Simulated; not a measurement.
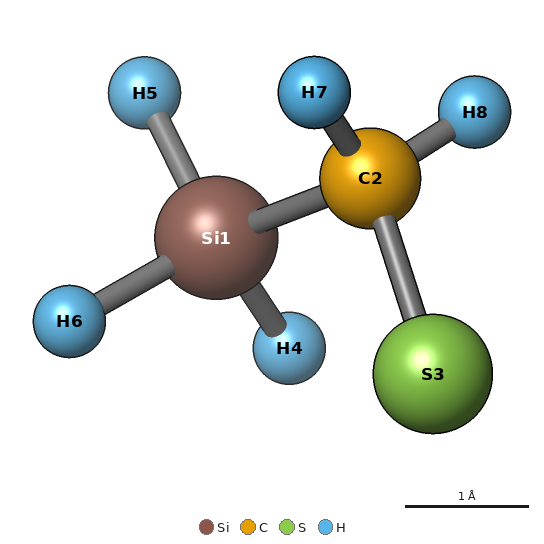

Numbered structure. State: charge −1, singlet. The geometry was computed by an optimisation with PBE-D4/def2-SVPD. No frequency run is at hand to confirm it as a minimum.

Which atoms are bonded, and how long are the bonds?

```
  bond  length (Å)
Si1–C2       1.878
Si1–H4       1.507
Si1–H5       1.544
Si1–H6       1.507
 C2–S3       1.846
 C2–H7       1.114
 C2–H8       1.114
```

The run behind this (8 atoms in its input) needed 17 s of wall time on 2 threads of Arm Neoverse V2. The host was shared with other jobs. The program was a development build.
